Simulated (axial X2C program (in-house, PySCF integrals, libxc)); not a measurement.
**NhCl⁺: relativistic diatomic calculation**

NhCl⁺. The reference is closed-shell NhCl²⁺; the roots are the vertical energy changes on adding an electron to it, which gives states of NhCl⁺. The distance is the PBE0 minimum at charge 1. Computed at this level: EOM-EA-CCSD, two-component X2C with atomic mean-field Coulomb and Gaunt terms, Nh dyall-acv3z, Cl dyall-av3z (cores contracted) (axial X2C program (in-house, PySCF integrals, libxc)).

### Input
```
{"zs": [113, 17], "q": 1, "bas": ["dyall-acv3z", "dyall-av3z"], "r0": 2.35, "eom": "ea", "thr": -2.0, "nmax": 92, "grid": [1, 0.96, 1.045, 0.92, 1.09, 1.15]}
```

The line is the task of a batch: nuclear charges, charge, bases, a first guess of the distance and further settings. This report covers the levels named above. The log is that of the reference distance 3.222 Å.

Hardware: 1 thread of Arm Neoverse N1, 16 GiB of memory available, shared host.

Launched within a batch (the task file carries these settings):
```bash
python <driver script> task.json out
```

### Log
```
two-component X2C + atomic mean field  HF
basis functions 260  fitting functions 1298  grid points 5084
iter        total energy     max residual
   1     -48880.342646895     3.42e+00
   2     -48880.399158271     1.62e-02
   3     -48880.400177330     1.38e-03
   4     -48880.400299933     5.20e-04
   5     -48880.400315517     2.93e-04
   6     -48880.400320625     9.70e-05
   7     -48880.400321201     2.22e-05
   8     -48880.400321246     5.92e-06
   9     -48880.400321249     1.56e-06
  10     -48880.400321250     1.04e-06
converged
one-electron -66132.47792507  Coulomb 17747.80730260  exact exchange -746.69847002  xc functional 0.00000000  nuclear repulsion 315.50261396  atomic mean-field constant -64.53384273
correlated 18  virtual 282  natural virtual 90  E(MP2) -0.571111646  MP2 remainder -0.110203343
iter   CCSD correlation   residual
   1     -0.452147663   1.82e-01
   2     -0.472009993   1.14e-01
   3     -0.481335853   9.08e-02
   4     -0.488675264   6.34e-02
   5     -0.491130207   3.22e-02
   6     -0.492348903   2.07e-02
   7     -0.492905757   1.34e-02
   8     -0.493500277   1.02e-02
   9     -0.493554419   6.74e-03
  10     -0.493704494   2.52e-03
  11     -0.493685788   1.32e-03
  12     -0.493671954   8.79e-04
  13     -0.493672645   7.65e-04
  14     -0.493669680   6.53e-04
  15     -0.493670293   4.84e-04
  16     -0.493677684   2.83e-04
  17     -0.493677508   1.82e-04
  18     -0.493674255   1.49e-04
  19     -0.493667806   1.26e-04
  20     -0.493659242   9.17e-05
  21     -0.493654191   5.42e-05
  22     -0.493652730   3.12e-05
  23     -0.493652627   1.94e-05
  24     -0.493652794   1.38e-05
  25     -0.493652944   1.12e-05
  26     -0.493652978   9.66e-06
  27     -0.493652876   8.22e-06
  28     -0.493652751   6.80e-06
  29     -0.493652668   5.33e-06
  30     -0.493652689   3.84e-06
  31     -0.493652760   2.65e-06
  32     -0.493652821   1.84e-06
  33     -0.493652860   1.29e-06
  34     -0.493652885   9.16e-07
  35     -0.493652907   6.50e-07
  36     -0.493652929   4.50e-07
  37     -0.493652944   3.19e-07
(T) -0.01740604102029384  T1 0.0104  D1 0.0127  max T2 0.436
EOM-EA-CCSD roots
2*Omega      energy/Eh   energy/eV  one-particle weight
    1      -0.53049027    -14.4354      0.001
    1      -0.51094947    -13.9036      0.001
    1      -0.40759678    -11.0913      0.972
    1      -0.32999719     -8.9797      0.002
    1      -0.30778545     -8.3753      0.868
    3      -0.63546703    -17.2919      0.937
    3      -0.33735120     -9.1798      0.005
    3      -0.32964711     -8.9702      0.007
    3      -0.30358637     -8.2610      0.863
    5      -0.33970607     -9.2439      0.000
    5      -0.27981466     -7.6141      0.000
    7      -0.24149010     -6.5713      0.000
```

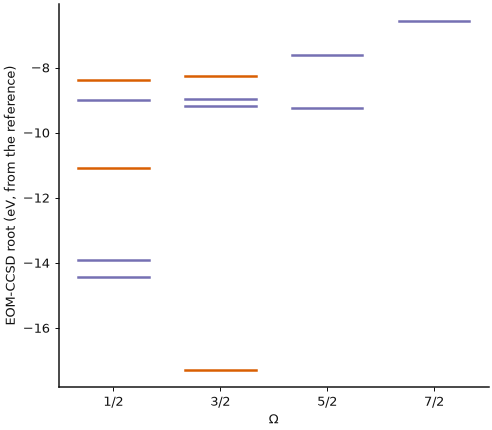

**Figure 1.** EOM-CCSD roots by Ω at 3.22 Å; roots whose one-particle weight is under 0.8 have the second colour. The lowest has Ω = 3/2 and lies at −17.292 eV, with one-particle weight 0.94. 8 of the 12 roots are less well described at this level.

### Key numbers

| quantity | value |
| --- | --- |
| outcome | converged |
| HF energy of the reference NhCl²⁺ | −48880.40032 hartree |
| MP2 energy of the reference NhCl²⁺ | −48880.97143 hartree |
| CCSD energy of the reference NhCl²⁺ (with the MP2 share of the virtual spinors left out of the coupled-cluster step) | −48881.00418 hartree |
| CCSD(T) energy of the reference NhCl²⁺ | −48881.02158 hartree |
| T1 diagnostic (spinor form; for a closed shell √2 times the usual value) | 0.010 |
| wall time | 73 s |
| peak memory | 1.2 GiB |
